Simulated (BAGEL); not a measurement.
# One shape, several levels: doublet [SiHF3]+

Aim: a comparison of 5 runs (UHF/STO-3G, UHF/3-21G, ROHF/6-31G*, UHF/6-31G*, ROHF/def2-SVPD) of doublet [SiHF3]+. 

Program for the calculation: BAGEL 1.2.2.

18 further runs of the same task are left out: 1 that didn't finish, 17 set aside as unsound or not needed.

### 1 Starting point

[SiHF3]+: 5 atoms, total charge +1, spin state doublet. SMILES of the parent species: `F[SiH](F)F`. Geometry: relaxed at PBE0-D4/def2-TZVP. That shape belongs to the parent species and isn't relaxed for this state.

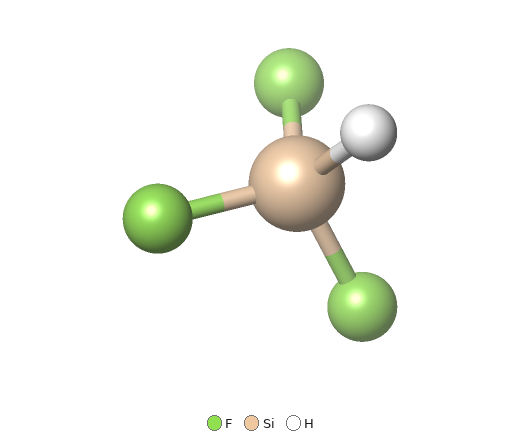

The structure, seen from a chosen angle (fluorine green, silicon light orange, hydrogen white).

### 2 A single-point energy at UHF/STO-3G (density fitting with qzvpp-jkfit) (run 1)

Input file job.json:

```json
{ "bagel": [

{
  "title": "molecule",
  "basis": "sto-3g",
  "df_basis": "qzvpp-jkfit",
  "angstrom": true,
  "geometry": [
    { "atom": "F", "xyz": [      -0.447100,      -0.082200,       1.491300 ] },
    { "atom": "Si", "xyz": [       0.040700,       0.001700,      -0.001800 ] },
    { "atom": "F", "xyz": [      -0.597100,       1.281400,      -0.657200 ] },
    { "atom": "F", "xyz": [      -0.495900,      -1.263300,      -0.767200 ] },
    { "atom": "H", "xyz": [       1.499400,       0.062400,      -0.065100 ] }
  ]
},

{
  "title": "uhf",
  "charge": 1,
  "nopen": 1
},

{
  "title": "print",
  "file": "orbitals.molden",
  "orbitals": true
}

]}
```

On the command line:

```bash
$ BAGEL_NUM_THREADS=1 BAGEL job.json > job.out
```

Output:

```text
* using 1 threads per process

  ===============================================================
  ===============================================================

  *** Geometry ***

  { "atom" : "F", "xyz" : [     -0.844897,     -0.155335,      2.818149 ] },
  { "atom" : "Si", "xyz" : [      0.076912,      0.003213,     -0.003402 ] },
  { "atom" : "F", "xyz" : [     -1.128355,      2.421495,     -1.241928 ] },
  { "atom" : "F", "xyz" : [     -0.937115,     -2.387291,     -1.449798 ] },
  { "atom" : "H", "xyz" : [      2.833455,      0.117919,     -0.123021 ] },

  Number of auxiliary basis functions:      377

  Since a DF basis is specified, we compute 2- and 3-index integrals:
    o Being stored without compression. Storage requirement is 0.002 GB

  Number of basis functions:       25
  Number of electrons      :       42

    * METHOD: MOLECULE                             0.09

  *** Open-shell HF ***

  === Nuclear Repulsion ===
   188.4078504027

      * DIIS with orbital gradients will be used.

  === UHF iteration (sto-3g) ===
      0       -579.81502148          0.04553858           0.02
      1       -579.96205642          0.01210685           0.02
      2       -579.97215829          0.00244191           0.02
      3       -579.97357754          0.00095539           0.02
      4       -579.97419479          0.00032418           0.02
      5       -579.97430047          0.00011088           0.02
      6       -579.97431058          0.00003533           0.02
      7       -579.97431129          0.00001546           0.02
      8       -579.97431146          0.00000789           0.02
      9       -579.97431150          0.00000704           0.02
     10       -579.97431151          0.00000715           0.02
     11       -579.97431151          0.00000717           0.02
     12       -579.97431151          0.00000718           0.02
     13       -579.97431151          0.00000696           0.02
     14       -579.97431150          0.00000658           0.02
     15       -579.97431146          0.00000376           0.02
     16       -579.97431145          0.00000124           0.02
     17       -579.97431145          0.00000049           0.02
     18       -579.97431145          0.00000023           0.02
     19       -579.97431145          0.00000019           0.02
     20       -579.97431145          0.00000015           0.02
     21       -579.97431145          0.00000011           0.02
     22       -579.97431145          0.00000008           0.02
     23       -579.97431145          0.00000007           0.02
     24       -579.97431145          0.00000007           0.02
     25       -579.97431145          0.00000007           0.02
     26       -579.97431145          0.00000007           0.02
     27       -579.97431145          0.00000007           0.02
     28       -579.97431145          0.00000007           0.02
     29       -579.97431145          0.00000007           0.02
     30       -579.97431145          0.00000007           0.02
     31       -579.97431145          0.00000008           0.02
     32       -579.97431145          0.00000004           0.02
     33       -579.97431145          0.00000001           0.02
     34       -579.97431145          0.00000001           0.02
    * SCF iteration converged.

    * S^2 (UHF) is 0.8065

    * Permanent dipole moment:
           (   -1.264356,    -0.052707,     0.055337) a.u.

    * METHOD: UHF                                  0.76

    * METHOD: PRINT                                0.00

  ===============================================================
```

Run time: 0.97 s. Hardware: 1 thread of Arm Neoverse V1, shared host.

### 3 The energy at UHF/3-21G (density fitting with qzvpp-jkfit) (run 2)

Input file input.json:

```json
{ "bagel": [

{
  "title": "molecule",
  "basis": "3-21g",
  "df_basis": "qzvpp-jkfit",
  "angstrom": true,
  "geometry": [
    { "atom": "F", "xyz": [   -0.447100,   -0.082200,    1.491300 ] },
    { "atom": "Si", "xyz": [    0.040700,    0.001700,   -0.001800 ] },
    { "atom": "F", "xyz": [   -0.597100,    1.281400,   -0.657200 ] },
    { "atom": "F", "xyz": [   -0.495900,   -1.263300,   -0.767200 ] },
    { "atom": "H", "xyz": [    1.499400,    0.062400,   -0.065100 ] }
  ]
},
{ "title": "uhf", "charge": 1, "nopen": 1 },
{ "title": "print", "file": "orbitals.molden", "orbitals": true }

]}
```

On the command line:

```bash
$ BAGEL_NUM_THREADS=1 BAGEL input.json > input.out
```

Output:

```text
* using 1 threads per process

  ===============================================================
  ===============================================================

  *** Geometry ***

  { "atom" : "F", "xyz" : [     -0.844897,     -0.155335,      2.818149 ] },
  { "atom" : "Si", "xyz" : [      0.076912,      0.003213,     -0.003402 ] },
  { "atom" : "F", "xyz" : [     -1.128355,      2.421495,     -1.241928 ] },
  { "atom" : "F", "xyz" : [     -0.937115,     -2.387291,     -1.449798 ] },
  { "atom" : "H", "xyz" : [      2.833455,      0.117919,     -0.123021 ] },

  Number of auxiliary basis functions:      377

  Since a DF basis is specified, we compute 2- and 3-index integrals:
    o Being stored without compression. Storage requirement is 0.005 GB

  Number of basis functions:       42
  Number of electrons      :       42

    * METHOD: MOLECULE                             0.09

  *** Open-shell HF ***

  === Nuclear Repulsion ===
   188.4078504027

      * DIIS with orbital gradients will be used.

  === UHF iteration (3-21g) ===
      0       -584.09611008          0.07181944           0.04
      1       -584.26857291          0.04736883           0.04
      2       -584.31504454          0.02843605           0.04
      3       -584.33935130          0.00125656           0.04
      4       -584.33991304          0.00028584           0.04
      5       -584.33995059          0.00007007           0.04
      6       -584.33995364          0.00002461           0.04
      7       -584.33995412          0.00000960           0.04
      8       -584.33995419          0.00000322           0.04
      9       -584.33995419          0.00000173           0.04
     10       -584.33995420          0.00000063           0.04
     11       -584.33995420          0.00000030           0.04
     12       -584.33995420          0.00000015           0.04
     13       -584.33995420          0.00000008           0.04
     14       -584.33995420          0.00000006           0.04
     15       -584.33995420          0.00000003           0.04
     16       -584.33995420          0.00000003           0.04
     17       -584.33995420          0.00000002           0.04
     18       -584.33995420          0.00000001           0.04
     19       -584.33995420          0.00000001           0.04
    * SCF iteration converged.

    * S^2 (UHF) is 0.7696

    * Permanent dipole moment:
           (   -2.355670,    -0.098010,     0.102271) a.u.

    * METHOD: UHF                                  0.81

    * METHOD: PRINT                                0.00

  ===============================================================
```

It took 1.1 s on 1 thread of Arm Neoverse V1, shared host.

Runs 3 to 4 aren't shown in full; the table further down has their settings and results.

### 4 A single-point energy at ROHF/def2-SVPD (density fitting with qzvpp-jkfit) (run 5)

Input file input.json:

```json
{ "bagel" : [

{
  "title" : "molecule",
  "basis" : "def2-svpd.json",
  "df_basis" : "qzvpp-jkfit",
  "angstrom" : "true",
  "geometry" : [
    { "atom" : "F", "xyz" : [      -0.447100,      -0.082200,       1.491300 ] },
    { "atom" : "Si", "xyz" : [       0.040700,       0.001700,      -0.001800 ] },
    { "atom" : "F", "xyz" : [      -0.597100,       1.281400,      -0.657200 ] },
    { "atom" : "F", "xyz" : [      -0.495900,      -1.263300,      -0.767200 ] },
    { "atom" : "H", "xyz" : [       1.499400,       0.062400,      -0.065100 ] }
  ]
},

{
  "title" : "rohf",
  "charge" : 1,
  "nopen" : 1
},

{
  "title" : "print",
  "file" : "orbitals.molden",
  "orbitals" : "true"
}

]}
```

The basis set def2-SVPD is read from a file made from the Basis Set Exchange's data (not shown).

On the command line:

```bash
$ BAGEL_NUM_THREADS=1 BAGEL input.json > input.out
```

Output:

```text
* using 1 threads per process

  ===============================================================
  ===============================================================

  *** Geometry ***

  { "atom" : "F", "xyz" : [     -0.844897,     -0.155335,      2.818149 ] },
  { "atom" : "Si", "xyz" : [      0.076912,      0.003213,     -0.003402 ] },
  { "atom" : "F", "xyz" : [     -1.128355,      2.421495,     -1.241928 ] },
  { "atom" : "F", "xyz" : [     -0.937115,     -2.387291,     -1.449798 ] },
  { "atom" : "H", "xyz" : [      2.833455,      0.117919,     -0.123021 ] },

  Number of auxiliary basis functions:      377

  Since a DF basis is specified, we compute 2- and 3-index integrals:
    o Being stored without compression. Storage requirement is 0.031 GB

  Number of basis functions:      101
  Number of electrons      :       42

    * METHOD: MOLECULE                             0.15

  *** Open-shell HF ***

  === Nuclear Repulsion ===
   188.4078504027

      * DIIS with orbital gradients will be used.

  === ROHF iteration (def2-svpd.json) ===
      0       -586.66927878          0.05747873           0.11
      1       -586.92010387          0.04806665           0.11
      2       -587.05970139          0.03109551           0.11
      3       -587.18055110          0.00175768           0.11
      4       -587.18206997          0.00088686           0.11
      5       -587.18288368          0.00037038           0.11
      6       -587.18311405          0.00007383           0.11
      7       -587.18324820          0.00002648           0.11
      8       -587.18325228          0.00000785           0.11
      9       -587.18325006          0.00000410           0.10
     10       -587.18325039          0.00000077           0.11
     11       -587.18325095          0.00000033           0.10
     12       -587.18325108          0.00000011           0.11
     13       -587.18325101          0.00000004           0.11
     14       -587.18325098          0.00000001           0.11
     15       -587.18325099          0.00000000           0.11
    * SCF iteration converged.

    * S^2 (ROHF) is 0.7500

    * Permanent dipole moment:
           (   -2.439671,    -0.101555,     0.106124) a.u.

    * METHOD: ROHF                                 1.86

    * METHOD: PRINT                                0.02

  ===============================================================
```

It took 2.2 s on 1 thread of Arm Neoverse V1, shared host; peak memory 0.11 GiB.

### 5 All runs side by side

```
run                                                                level  energy (Eh)   ⟨S²⟩  wall time
  1                        UHF/STO-3G (density fitting with qzvpp-jkfit)  -579.974311  0.806     0.97 s
  2                         UHF/3-21G (density fitting with qzvpp-jkfit)  -584.339954  0.770      1.1 s
  3  ROHF/6-31G* (density fitting with qzvpp-jkfit, spherical functions)  -587.486929  0.750      1.3 s
  4   UHF/6-31G* (density fitting with qzvpp-jkfit, spherical functions)  -587.489278  0.760      1.3 s
  5                    ROHF/def2-SVPD (density fitting with qzvpp-jkfit)  -587.183251  0.750      2.2 s
```

### 6 Summary of results

| quantity | value |
| --- | --- |
| run 5: total energy | -587.18325 Eh |
| run 5: ⟨S²⟩ | 0.750 |

In words: In run 1 the basis is minimal, so the values are rough. All runs together took 6.8 s, the longest 2.2 s.
